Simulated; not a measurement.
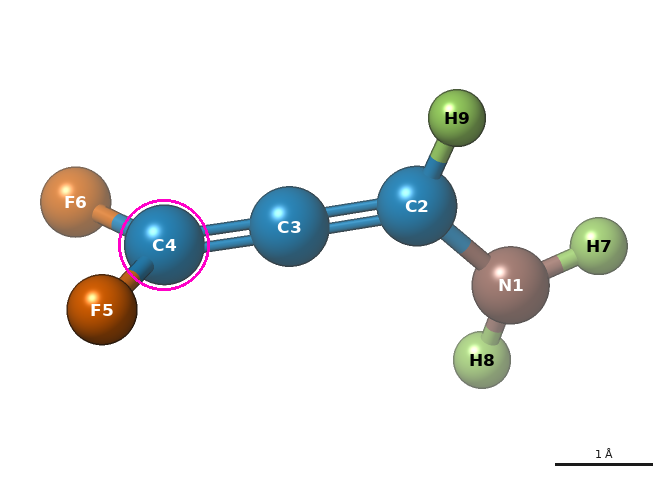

Orthographic view. Depth is shown by fading: the farther an atom, the more it takes the colour of the background. The computed structure is the end point of a PBE-D4/def2-SVP optimisation. No frequency run is at hand to confirm it as a minimum.

**Which atoms are bonded to the circled atom?**

The circled atom is C4; it is bonded to C3, F5, F6.

**Which atom is nearest the viewer?**

F5, 1.2 Å in front of the mean position.

**Of C4 and F6, which is nearer the viewer?**

C4; the bond to F6 points away from the viewer, so it looks shorter than its 1.34 Å.

**What is the shortest path along bonds from the circled atom to H7?**

C4–C3–C2–N1–H7, 4 bonds; through space the two are 4.57 Å apart.

The calculation behind this (9 atoms in its input) took 12 s on 4 threads of Arm Neoverse V1. The host was shared, and the program was a development build.
